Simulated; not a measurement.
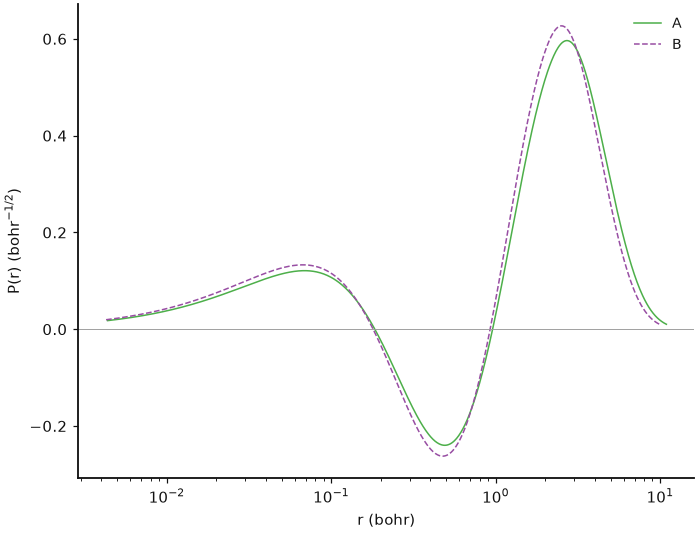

Two nuclei with the same 11 electrons, [Ne] 3s1 (high spin), were computed: Z = 11.5 with 11 electrons; Z = 11.75 with 11 electrons. Method: scalar-relativistic Kohn-Sham, PBE, spin-polarised, spherical densities, point nucleus; computed with the in-house radial solver.

The plot shows P(r) = r R(r) of the 3s up orbital in both runs (large components where relativistic).

Which curve belongs to which run?

Answer. A is Z = 11.5 with 11 electrons (⟨r⟩ = 3.24 bohr, eigenvalue −6.98 eV); B is Z = 11.75 with 11 electrons (⟨r⟩ = 2.98 bohr, eigenvalue −9.33 eV). The larger nuclear charge pulls the orbital in.

Cost: of two timed runs behind this, the shorter needed 0.11 s of wall time and the longer 0.12 s, on one thread (processor not recorded).
